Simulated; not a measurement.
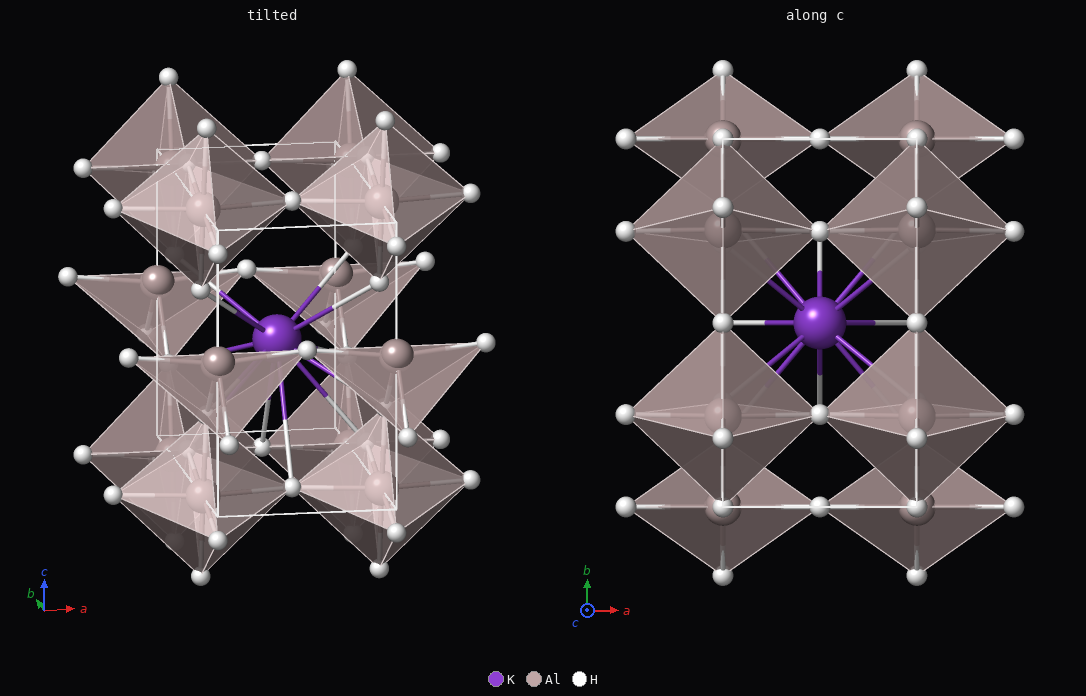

Crystal structure, polyhedral style, seen slightly off an axis and along the c axis. The lines enclose the conventional unit cell; boundary atoms appear with their images. Some neighbours outside the box are added.

KAl3H9, space group Pmm2 (No. 25), a = 3.565 Å, b = 6.764 Å, c = 5.799 Å, α = 90.00°, β = 90.00°, γ = 90.00°. Provenance: a structure type filled with these elements by a generator (whether the compound takes this form wasn't checked). Earlier steps of the study may have refined or changed the cell and positions. A calculation with the program used it as input.

This one geometry was computed with an electronic-structure code (DFT, plane waves, PAW) at three levels of theory: r2SCAN, PBE and LDA.

### Which level gives the highest pressure at this volume, and what does that say about its equilibrium volume?

Highest: PBE (0.0 GPa), which points to the largest equilibrium volume. Lowest, with the smallest volume: LDA (-2.5 GPa). Levels within 0.5 GPa of each other can't be told apart.

### How does the band gap change with the level of theory?

All levels give a metal.

### Collect the results in a table.

| level | cutoff (eV) | k-mesh of the run's cell | gap (eV) | pressure (GPa) |
| --- | --- | --- | --- | --- |
| r2SCAN | 500 | 10×6×8 | metal | -1.5 |
| PBE | 420 | 10×6×8 | metal | 0.0 |
| LDA | 420 | 10×6×8 | metal | -2.5 |

Gaps are taken on the k-mesh, the band path or extra points of each run.

Wall times with 13 atoms in the input: PBE single point, 3.4 min; LDA single point, 3.7 min; r2SCAN single point, 7.6 min. They ran on one thread of Arm Neoverse V2. Launch command: `dft run input.yaml --threads 1 --pin off --max-ram 2560MiB --backend cpu --events-out ev --progress --plain --runs-dir out`. This isn't a like-for-like benchmark. The hosts were shared with other jobs. The program was a development build.
